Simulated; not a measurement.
Single-point calculation of In4Sb3As (part 1 of 2)

In4Sb3As (Pm, 8 atoms in the cell), computed with DFT, PBE with spin-orbit coupling, plane waves, PAW.

The structure was built on a prototype by a generator; it need not be a known phase. The geometry comes from this level: r2SCAN.

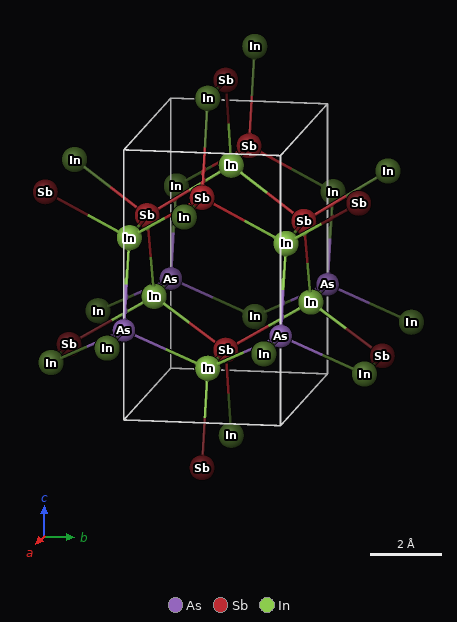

Figure 1. The structure (ball-and-stick view of the cell of the calculation, seen slightly off an axis; neighbours outside the cell are drawn fainter). An atom can appear more than once, as a periodic image. Near neighbours in the periodic cell (some may lie outside the picture): As has 4 In at 2.67 to 2.71 Å; Sb has 4 In at 2.81 to 2.86 Å; In has 1 As at 2.67 Å and 3 Sb at 2.81 to 2.84 Å; In has 4 Sb at 2.81 to 2.83 Å; In has 2 As at 2.71 Å and 2 Sb at 2.86 Å.

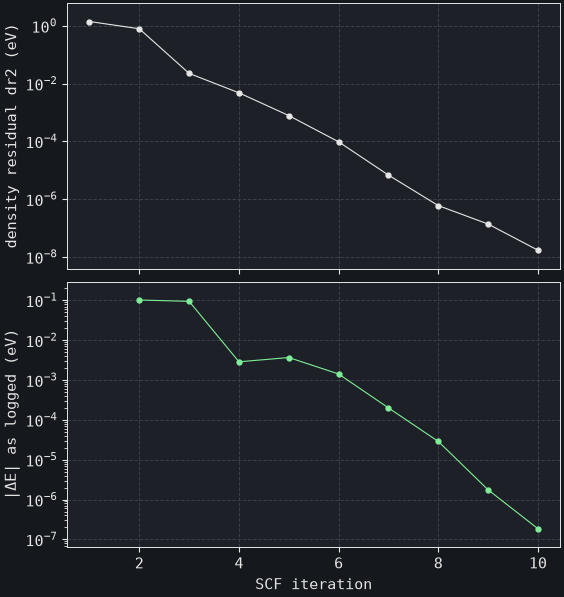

Figure 2. Convergence of the self-consistent field: density residual dr2 and size of the energy change against the SCF iteration. The residual falls at every step.

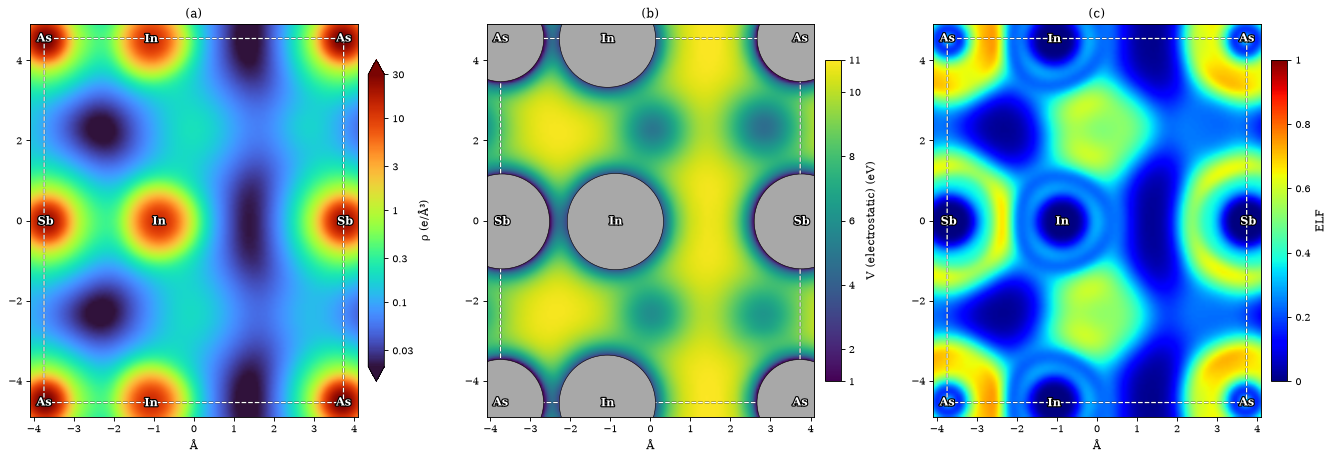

Figure 3. (a) valence charge density (pseudo); (b) electrostatic potential energy of an electron; (c) electron localisation function on the (011) plane of the conventional cell. Grey discs, where drawn, cover atomic cores. In–As (2.67 Å): the density is about 0.39 e/Å³ at the midpoint; the ELF peaks at about 0.75 between the atoms (a shared electron pair). In–Sb (2.83 Å): ρ at the midpoint is about 0.35 e/Å³; the ELF peaks at about 0.65 between the atoms. In–Sb (2.83 Å): the density is about 0.35 e/Å³ at the midpoint; the ELF peaks at about 0.65 between the atoms. Away from the nuclei the density in this plane falls to 0.02 e/Å³ at its lowest. Outside the cores the potential energy rises away from the atoms and is highest about 2.3 Å from the nearest atoms; outside the discs it spans about 10 eV, and its zero is arbitrary. The fields are those of the smooth PAW valence density.

The input and output of the run follow.

### The input
```yaml
crystal:
  lattice:
    - [7.4808511532, 0.0, -0.0021923393]
    - [0.0, 4.548897928, 0.0]
    - [-0.0023326428, 0.0, 7.8728205011]
  atoms:
    - { symbol: As, position: [-0.0027149209, 0.0, 0.3309913516] }
    - { symbol: Sb, position: [0.0023602366, 0.5, 0.8342644807] }
    - { symbol: Sb, position: [0.4991195289, 0.5, 0.1731459527] }
    - { symbol: Sb, position: [0.5033910787, 0.0, 0.6617947607] }
    - { symbol: In, position: [0.354046725, 0.0, 0.3336014282] }
    - { symbol: In, position: [0.3804984799, 0.5, 0.8347995214] }
    - { symbol: In, position: [0.8808069958, 0.5, 0.1790711615] }
    - { symbol: In, position: [0.8824918761, 0.0, 0.6523313432] }
kpoints:
  mp_grid: { grid: [4, 6, 4] }
  band_path:
    path:
      - [0.0, 0.0, 0.0]
      - [0.0, 0.5, 0.0]
      - [0.0, 0.5, 0.5]
      - [0.0, 0.0, 0.5]
      - [-0.5, 0.0, 0.5]
      - [-0.5, 0.5, 0.5]
      - [-0.5, 0.5, 0.0]
      - [-0.5, 0.0, 0.0]
      - [-0.05, 0.0, 0.05]
      - [-0.05, 0.0, 0.0]
    npoints: 1
hamiltonian:
  xc: pbe
scf:
  occupations: { method: fermi_dirac, width: 0.02 }
  n_extra_bands: 12
magnetization:
  noncollinear: true
  spin_orbit: true
output:
  forces: true
  stress: true
  eigenvalues: true
  write_density: true
  write_potential: true
  elf: true
  volumetric_format: npy
```

Run as:
```bash
dft run input.yaml --threads 4 --pin off --max-ram 6451MiB --backend cpu --events-out ev --progress --plain --runs-dir out
```

### Log
```
scf.n_extra_bands = 12 over 112 filled bands (N_el = 112.0): the run solves 124 bands
Engine: dft, x86_64-unknown-linux-gnu
Pseudopotentials: kind: paw_fr
Pseudopotential: As, paw_fr, valence charge 15, recommended cutoff 420 eV (normal), As.paw#standard-fr
Pseudopotential: Sb, paw_fr, valence charge 15, recommended cutoff 420 eV (normal), Sb.paw#standard-fr
Pseudopotential: In, paw_fr, valence charge 13, recommended cutoff 420 eV (normal), In.paw#standard-fr
Functional definition: PBE
  parameter kappa = 0.804
  parameter beta = 0.06672455060314922
  exchange = pbe_x(kappa = kappa, mu = beta*pi^2/3)
  correlation = pbe_c(beta = beta)
non-collinear run that drives no moment, with spin-orbit: no starting moment large enough to seed its density (crystal.atoms[].spin), no starting occupations that ask for one, no magnetisation constraint and no magnetic field, so the semilocal B_xc is pinned to zero
Crystal: 8 atoms, lattice volume = 267.909 Å³
Basis set: ecut = 420 eV, 5237 PW (Γ), exchange–correlation on 108×64×108 points (8 copies of the dense FFT grid, shifted against one another)
Bands: 124, of which v1, the nominal top of the filled ones, is band 112 counted from 1 (111 counted from 0)
Symmetry: 2 space group operations + 2 with time reversal
Magnetic group: BNS 6.19 (UNI 26), of the structure as read, at distance tolerance 6.4e-5 Å
k-points: 40 of 96 (time reversal used)
Projection manifold: j_resolved (fully-relativistic pseudo-atomic orbitals)
Non-local potential: As, projectors of the file, l = 0: 2, l = 1: 4, l = 2: 6, l = 3: 2
Non-local potential: Sb, projectors of the file, l = 0: 2, l = 1: 4, l = 2: 4, l = 3: 4
Non-local potential: In, projectors of the file, l = 0: 2, l = 1: 4, l = 2: 4, l = 3: 4
PAW form: soft (Blöchl's): semilocal exchange-correlation on the pseudo side does not see the compensation charge
PAW one-centre angular grid: As, 590 points (default); XC on 64 Gauss nodes
PAW one-centre angular grid: Sb, 590 points (default); XC on 96 Gauss nodes
PAW one-centre angular grid: In, 590 points (default); XC on 64 Gauss nodes
Initial density: superposition of atomic densities (chi_scale 0.1, normalization cell, long waves kept (reshape's long-wave potential 0.04 eV rms))
Initial wavefunctions: pseudopotential atomic-orbital guess
Functional: x = pbe(κ = 0.804, μ = 0.2195149727645171), c = pbe(β = 0.06672455060314922)
SCF iter   1: F=—  HF=-46717.245710 eV  |F-HF|=—  |Δ(HF+E_count)|=         —  Δρ=2.35e-2  dr2=1.41e0  dr2_m=0.00e0 (ungated)  ethr=3.10e-3  |M|=0.00e0 ∫|m|=0.00e0 μB  |m|>n=0.0e0 m-floor=0.0e0 τ_xc=0.0e0  β_m=0.30  ⟨swp⟩=7.2  Hψ=24098  notcnv=0
preconditioner: auto → Resta (q_TF=auto, 2.359 Å⁻¹)  ε∞=3.4  [insulator: Δε(μ)=0.115 eV  Ē_g=12.323 eV  σ=0.020 eV  W_gap=0.89  n_scr=66 (ndim 8)  ℏωp=19.2 eV  f_vac=0.035  D(μ)=0.11/eV (n_scr^D=0)  ε∞_Penn≈3.4]
spin=Noncollinear: Resta preconditioning applied to the charge; magnetization (m_x, m_y, m_z) channels mix plain (no charge-response kernel on spin).
SCF iter   2: F=—  HF=-46717.143875 eV  |F-HF|=—  |Δ(HF+E_count)|=   1.02e-1  Δρ=1.75e-2  dr2=7.91e-1  dr2_m=0.00e0 (ungated)  ethr=1.26e-3  |M|=0.00e0 ∫|m|=0.00e0 μB  |m|>n=0.0e0 m-floor=0.0e0 τ_xc=0.0e0  β_m=0.65  ⟨swp⟩=1.1  Hψ=6004  notcnv=0  defer=42
SCF iter   3: F=—  HF=-46717.049464 eV  |F-HF|=—  |Δ(HF+E_count)|=   9.44e-2  Δρ=2.32e-3  dr2=2.25e-2  dr2_m=0.00e0 (ungated)  ethr=7.07e-4  |M|=0.00e0 ∫|m|=0.00e0 μB  |m|>n=0.0e0 m-floor=0.0e0 τ_xc=0.0e0  β_m=0.67  ⟨swp⟩=2.9  Hψ=8828  notcnv=0  defer=167
SCF iter   4: F=—  HF=-46717.052329 eV  |F-HF|=—  |Δ(HF+E_count)|=   2.87e-3  Δρ=9.75e-4  dr2=4.79e-3  dr2_m=0.00e0 (ungated)  ethr=2.01e-5  |M|=0.00e0 ∫|m|=0.00e0 μB  |m|>n=0.0e0 m-floor=0.0e0 τ_xc=0.0e0  β_m=0.72  ⟨swp⟩=2.7  Hψ=10010  notcnv=0  defer=186
SCF iter   5: F=—  HF=-46717.056002 eV  |F-HF|=—  |Δ(HF+E_count)|=   3.67e-3  Δρ=4.22e-4  dr2=7.81e-4  dr2_m=0.00e0 (ungated)  ethr=4.27e-6  |M|=0.00e0 ∫|m|=0.00e0 μB  |m|>n=0.0e0 m-floor=0.0e0 τ_xc=0.0e0  β_m=0.86  ⟨swp⟩=2.0  Hψ=9546  notcnv=0  defer=186
SCF iter   6: F=—  HF=-46717.057420 eV  |F-HF|=—  |Δ(HF+E_count)|=   1.42e-3  Δρ=1.74e-4  dr2=9.62e-5  dr2_m=0.00e0 (ungated)  ethr=6.97e-7  |M|=0.00e0 ∫|m|=0.00e0 μB  |m|>n=0.0e0 m-floor=0.0e0 τ_xc=0.0e0  β_m=0.79  ⟨swp⟩=2.0  Hψ=9507  notcnv=0  defer=186
SCF iter   7: F=—  HF=-46717.057620 eV  |F-HF|=—  |Δ(HF+E_count)|=   2.00e-4  Δρ=4.86e-5  dr2=6.79e-6  dr2_m=0.00e0 (ungated)  ethr=8.59e-8  |M|=0.00e0 ∫|m|=0.00e0 μB  |m|>n=0.0e0 m-floor=0.0e0 τ_xc=0.0e0  β_m=0.89  ⟨swp⟩=2.0  Hψ=9394  notcnv=0  defer=186
SCF iter   8: F=—  HF=-46717.057649 eV  |F-HF|=—  |Δ(HF+E_count)|=   2.88e-5  Δρ=1.08e-5  dr2=5.96e-7  dr2_m=0.00e0 (ungated)  ethr=6.07e-9  |M|=0.00e0 ∫|m|=0.00e0 μB  |m|>n=0.0e0 m-floor=0.0e0 τ_xc=0.0e0  β_m=0.95  ⟨swp⟩=2.1  Hψ=6376  notcnv=0  defer=186
SCF iter   9: F=—  HF=-46717.057651 eV  |F-HF|=—  |Δ(HF+E_count)|=   1.76e-6  Δρ=4.78e-6  dr2=1.37e-7  dr2_m=0.00e0 (ungated)  ethr=8.93e-11  |M|=0.00e0 ∫|m|=0.00e0 μB  |m|>n=0.0e0 m-floor=0.0e0 τ_xc=0.0e0  β_m=0.97  ⟨swp⟩=16.1  Hψ=42881  notcnv=0
SCF iter  10: F=-46717.057651 eV  HF=-46717.057651 eV  |F-HF|=3.71e-10  |Δ(HF+E_count)|=   1.86e-7  Δρ=1.68e-6  dr2=1.70e-8  dr2_m=0.00e0 (ungated)  ethr=8.93e-11  |M|=0.00e0 ∫|m|=0.00e0 μB  |m|>n=0.0e0 m-floor=0.0e0 τ_xc=0.0e0  ⟨swp⟩=9.9  Hψ=33442  notcnv=0
SCF 1 converged in 10 iterations: F = -46717.057651 eV  dr2 = 1.70e-8
  greatest PAW one-centre occupation: 0.999 electrons in one spin orbital (limit 2), on the As atom at site 0 (counted from 0), in its partial waves of l = 2
NSCF: frozen V_eff on 10 k-points
SCF converged after 10 iterations
Magnetization: |M| = 0.0000 μB,  M = (+0.0000, +0.0000, +0.0000) μB
Absolute magnetization: 0.0000 μB (∫|m|)
  site 0: m = (+0.0000, +0.0000, +0.0000) μB, |m| = 0.0000 μB  (R = 1.10 Å)
  site 1: m = (+0.0000, +0.0000, +0.0000) μB, |m| = 0.0000 μB  (R = 1.17 Å)
  site 2: m = (+0.0000, +0.0000, +0.0000) μB, |m| = 0.0000 μB  (R = 1.16 Å)
  site 3: m = (+0.0000, +0.0000, +0.0000) μB, |m| = 0.0000 μB  (R = 1.16 Å)
  site 4: m = (+0.0000, +0.0000, +0.0000) μB, |m| = 0.0000 μB  (R = 1.10 Å)
  site 5: m = (+0.0000, +0.0000, +0.0000) μB, |m| = 0.0000 μB  (R = 1.16 Å)
  site 6: m = (+0.0000, +0.0000, +0.0000) μB, |m| = 0.0000 μB  (R = 1.12 Å)
  site 7: m = (+0.0000, +0.0000, +0.0000) μB, |m| = 0.0000 μB  (R = 1.10 Å)
Free energy (F): -46717.057651 eV
Harris-Foulkes:  -46717.057651 eV  (|F-HF|=3.71e-10)
Internal energy: -46717.057530 eV  (E = F + TS)
E sigma→0 (E₀):  -46717.057591 eV
Entropy (-TS):   -0.000120 eV (-0.015 meV/atom)
Fermi energy:    7.324029 eV
--- Per-component energies (eV) ---
  E_band       = -1133.924927
  E_kinetic    = 1696.958426
  E_local      = -13123.332028  (includes V_loc(G=0)·N_el)
  E_nonlocal   = 1888.317330
  E_hartree    = 5820.796043
  E_xc         = -1355.189351
  E_vxc        = -763.958394  (∫ρ·V_xc dr)
  E_paw        = -32201.846027  (= ΣΔE_a)
  E_vpaw       = -2473.503423  (= ΣTr[D̂ρ^β])
  E_aug_tail   = 0.000107  (compensation charges beyond the density's cutoff)
  E_ewald      = -9442.762030
  E_smearing   = -0.000120  (= −TS)
  E_closure    = 0.000000  (closes the sum)
  Σ components = -46717.057651   (vs F -46717.057651, Δ=0.00e0)
--- Forces (eV/Å), atoms counted from 1 ---
  atom   1  As    -0.01914461    -0.00000000    -0.02142406
  atom   2  Sb    -0.01716253    -0.00000000     0.01368576
  atom   3  Sb     0.01799511    -0.00000000     0.01069677
  atom   4  Sb     0.01271469    -0.00000000    -0.00140580
  atom   5  In    -0.00227018     0.00000000    -0.00764803
  atom   6  In     0.00103841     0.00000000    -0.00033984
  atom   7  In     0.00290976     0.00000000    -0.00191106
  atom   8  In     0.00391608     0.00000000     0.00835632
  max |Σ_I F_I| component: 1.01e-5 eV/Å
--- Stress (GPa, compression-positive) ---
        1.501890       0.000000       0.000257
        0.000000       1.511164       0.000000
        0.000257       0.000000       1.486014
  P = ⅓ Tr σ = 1.4997 GPa (14.997 kbar)
--- Band table (eV; the first three rows and the last of 40) ---
  k-point 0: bands = ["-28.6260", "-28.6260", "-28.6208", "-28.6208", "-27.9000", "-27.9000", "-27.8960", "-27.8960", "-27.8920", "-27.8920", "-22.0823", "-22.0823", "-22.0749", "-22.0749", "-22.0653", "-22.0653", "-22.0553", "-22.0553", "-22.0264", "-22.0264", "-22.0212", "-22.0212", "-20.8470", "-20.8470", "-20.8390", "-20.8390", "-20.8325", "-20.8325", "-20.8306", "-20.8306", "-20.8204", "-20.8204", "-20.8132", "-20.8132", "-20.7927", "-20.7927", "-20.7828", "-20.7828", "-20.7795", "-20.7795", "-8.0091", "-8.0091", "-7.9977", "-7.9977", "-7.9104", "-7.9104", "-7.8920", "-7.8920", "-7.8773", "-7.8773", "-7.8669", "-7.8669", "-7.8260", "-7.8260", "-7.8178", "-7.8178", "-7.1950", "-7.1950", "-7.1423", "-7.1423", "-7.1303", "-7.1303", "-7.0926", "-7.0926", "-7.0554", "-7.0554", "-7.0391", "-7.0391", "-7.0220", "-7.0220", "-7.0148", "-7.0148", "-7.0027", "-7.0027", "-6.9924", "-6.9924", "-6.9581", "-6.9581", "-6.9465", "-6.9465", "-3.9670", "-3.9670", "-2.7541", "-2.7541", "-2.1199", "-2.1199", "-1.6283", "-1.6283", "1.3294", "1.3294", "1.5584", "1.5584", "2.1543", "2.1543", "3.8571", "3.8571", "4.8286", "4.8286", "5.2133", "5.2133", "5.8346", "5.8346", "6.0697", "6.0697", "6.3834", "6.3834", "6.5493", "6.5493", "6.6505", "6.6505", "7.2404", "7.2404", "7.4022", "7.4022", "7.6180", "7.6180", "8.3571", "8.3571", "8.8676", "8.8676", "9.9254", "9.9254", "10.2754", "10.2754"]
```

The run behind this (8 atoms in its input) took 2.6 min of wall time on 4 threads of Intel Xeon Platinum 8488C (Sapphire Rapids), with a peak memory of 4 GiB. The host was shared, so the time is rough. The program was a development build.
